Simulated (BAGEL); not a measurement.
# HF/6-31G(d) (density fitting with qzvpp-jkfit, spherical functions) run of C3H2FO− (SMILES [O-]C1=C(F)C1)

Aim: the energy change on altering one bond length of C3H2FO− at HF/6-31G* (density fitting with qzvpp-jkfit, spherical functions), from 2 runs. 

Program for the calculation: BAGEL 1.2.2.

1 further run of the same task is left out (set aside as unsound or not needed).

**1. The system as given**

C3H2FO− has 7 atoms, charge -1, and is taken as a singlet. SMILES: `[O-]C1=C(F)C1`. The coordinates come from a GFN2-xTB relaxation.

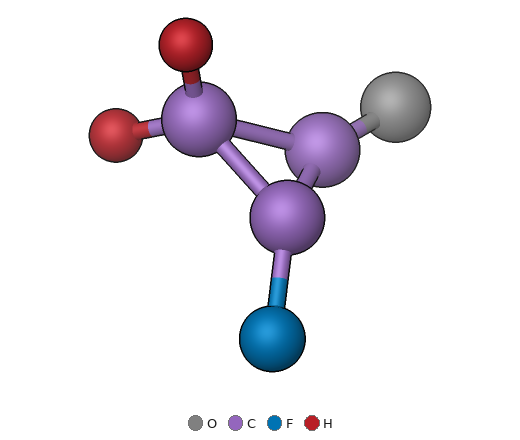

Viewed from a chosen angle; oxygen grey, carbon purple, fluorine blue, hydrogen red.

**2. The energy at HF/6-31G(d) (density fitting with qzvpp-jkfit, spherical functions)**

hf.json

```json
{ "bagel": [

{
  "title": "molecule",
  "basis": "6-31gs.json",
  "df_basis": "qzvpp-jkfit",
  "angstrom": true,
  "geometry": [
    { "atom": "O", "xyz": [   -0.088150,   -1.939680,    0.917820 ] },
    { "atom": "C", "xyz": [   -0.179940,   -0.866720,    0.308840 ] },
    { "atom": "C", "xyz": [   -0.805360,    0.110490,   -0.330910 ] },
    { "atom": "F", "xyz": [   -1.518170,    0.408720,   -1.504210 ] },
    { "atom": "C", "xyz": [    0.544100,    0.504660,    0.155550 ] },
    { "atom": "H", "xyz": [    0.617470,    1.259410,    0.946190 ] },
    { "atom": "H", "xyz": [    1.430040,    0.523130,   -0.493280 ] }
  ]
},
{ "title": "hf", "charge": -1 },
{ "title": "print", "file": "orbitals.molden", "orbitals": true }

]}
```

The basis set 6-31G* is read from a file made from the Basis Set Exchange's data (not shown).

On the command line:

```bash
BAGEL_NUM_THREADS=1 BAGEL hf.json > hf.out
```

Output:

```text
* using 1 threads per process

  ===============================================================
  ===============================================================

  *** Geometry ***

  { "atom" : "O", "xyz" : [     -0.166579,     -3.665464,      1.734428 ] },
  { "atom" : "C", "xyz" : [     -0.340037,     -1.637863,      0.583623 ] },
  { "atom" : "C", "xyz" : [     -1.521910,      0.208796,     -0.625329 ] },
  { "atom" : "F", "xyz" : [     -2.868926,      0.772369,     -2.842545 ] },
  { "atom" : "C", "xyz" : [      1.028200,      0.953669,      0.293947 ] },
  { "atom" : "H", "xyz" : [      1.166849,      2.379940,      1.788040 ] },
  { "atom" : "H", "xyz" : [      2.702384,      0.988572,     -0.932164 ] },

  Number of auxiliary basis functions:      415

  Since a DF basis is specified, we compute 2- and 3-index integrals:
    o Being stored without compression. Storage requirement is 0.018 GB

  Number of basis functions:       74
  Number of electrons      :       37

    * METHOD: MOLECULE                             0.26

  *** RHF ***

  === Nuclear Repulsion ===
   149.4653144007

      * DIIS with orbital gradients will be used.

  === RHF iteration (6-31gs.json) ===
      0       -288.68066812          0.02235536           0.06
      1       -288.82571836          0.01653460           0.06
      2       -288.92804623          0.00270842           0.06
      3       -288.93190301          0.00099073           0.06
      4       -288.93267956          0.00030333           0.06
      5       -288.93282101          0.00017562           0.05
      6       -288.93285271          0.00008263           0.06
      7       -288.93286595          0.00002492           0.06
      8       -288.93286681          0.00001015           0.06
      9       -288.93286689          0.00000574           0.06
     10       -288.93286693          0.00000129           0.06
     11       -288.93286693          0.00000060           0.06
     12       -288.93286693          0.00000019           0.06
     13       -288.93286693          0.00000008           0.06
     14       -288.93286693          0.00000003           0.06
     15       -288.93286693          0.00000002           0.06
     16       -288.93286693          0.00000001           0.06
    * SCF iteration converged.

    * Permanent dipole moment:
           (   -0.072158,    -0.861788,     0.648416) a.u.

    * METHOD: HF                                   1.12

    * METHOD: PRINT                                0.03

  ===============================================================
```

It took 1.6 s on 1 thread of Arm Neoverse N1, shared host.

**3. The distorted shape, same level**

input.json

```json
{ "bagel": [

{
  "title": "molecule",
  "basis": "6-31gs.json",
  "df_basis": "qzvpp-jkfit",
  "angstrom": "true",
  "geometry": [
    { "atom": "O", "xyz": [      -0.099153,      -2.052867,       0.799250 ] },
    { "atom": "C", "xyz": [      -0.190943,      -0.979907,       0.190270 ] },
    { "atom": "C", "xyz": [      -0.816363,      -0.002697,      -0.449480 ] },
    { "atom": "F", "xyz": [      -1.529173,       0.295533,      -1.622780 ] },
    { "atom": "C", "xyz": [       0.533097,       0.391473,       0.036980 ] },
    { "atom": "H", "xyz": [       0.617470,       1.259410,       0.946190 ] },
    { "atom": "H", "xyz": [       1.419037,       0.409943,      -0.611850 ] }
  ]
},

{ "title": "hf", "charge": -1 },

{ "title": "print", "file": "orbitals.molden", "orbitals": "true" }

]}
```

The basis set 6-31G* is read from a file made from the Basis Set Exchange's data (not shown).

On the command line:

```bash
BAGEL_NUM_THREADS=1 BAGEL input.json > input.out
```

Output:

```text
* using 1 threads per process

  ===============================================================
  ===============================================================

  *** Geometry ***

  { "atom" : "O", "xyz" : [     -0.187372,     -3.879356,      1.510364 ] },
  { "atom" : "C", "xyz" : [     -0.360830,     -1.851756,      0.359558 ] },
  { "atom" : "C", "xyz" : [     -1.542702,     -0.005097,     -0.849394 ] },
  { "atom" : "F", "xyz" : [     -2.889718,      0.558476,     -3.066610 ] },
  { "atom" : "C", "xyz" : [      1.007407,      0.739777,      0.069882 ] },
  { "atom" : "H", "xyz" : [      1.166849,      2.379940,      1.788040 ] },
  { "atom" : "H", "xyz" : [      2.681591,      0.774680,     -1.156229 ] },

  Number of auxiliary basis functions:      415

  Since a DF basis is specified, we compute 2- and 3-index integrals:
    o Being stored without compression. Storage requirement is 0.018 GB

  Number of basis functions:       74
  Number of electrons      :       37

    * METHOD: MOLECULE                             0.26

  *** RHF ***

  === Nuclear Repulsion ===
   148.8156472593

      * DIIS with orbital gradients will be used.

  === RHF iteration (6-31gs.json) ===
      0       -288.66490534          0.02241011           0.06
      1       -288.81130781          0.01666010           0.05
      2       -288.91577003          0.00275557           0.05
      3       -288.91985291          0.00102612           0.05
      4       -288.92068118          0.00030840           0.05
      5       -288.92082885          0.00017332           0.05
      6       -288.92085903          0.00008284           0.05
      7       -288.92087193          0.00002419           0.05
      8       -288.92087277          0.00000912           0.05
      9       -288.92087285          0.00000560           0.05
     10       -288.92087288          0.00000123           0.05
     11       -288.92087288          0.00000059           0.05
     12       -288.92087288          0.00000018           0.05
     13       -288.92087288          0.00000008           0.05
     14       -288.92087288          0.00000004           0.05
     15       -288.92087288          0.00000001           0.05
     16       -288.92087288          0.00000001           0.05
    * SCF iteration converged.

    * Permanent dipole moment:
           (   -0.019261,    -0.737220,     0.765127) a.u.

    * METHOD: HF                                   1.10

    * METHOD: PRINT                                0.02

  ===============================================================
```

Wall time 1.6 s (1 thread of Arm Neoverse N1, shared host).

**4. Outcome**

At HF/6-31G* (density fitting with qzvpp-jkfit, spherical functions):

| quantity | value |
| --- | --- |
| first shape: total energy | -288.93287 Eh |
| first shape: HOMO energy | -2.25 eV |
| first shape: LUMO energy | 11.07 eV |
| first shape: HOMO–LUMO gap (to an unbound level, set by the basis) | 13.31 eV |
| distorted shape: total energy | -288.92087 Eh |
| distorted shape: HOMO energy | -2.33 eV |
| distorted shape: LUMO energy | 10.89 eV |
| distorted shape: HOMO–LUMO gap (to an unbound level, set by the basis) | 13.22 eV |
| energy change with the C5–H6 bond stretched from 1.096 to 1.260 Å | 0.326 eV |

**Reading.** With the C5–H6 bond stretched from 1.096 to 1.260 Å the energy rises by 0.33 eV (31.5 kJ/mol). The first shape isn't relaxed at this level, so the change isn't measured from a minimum.
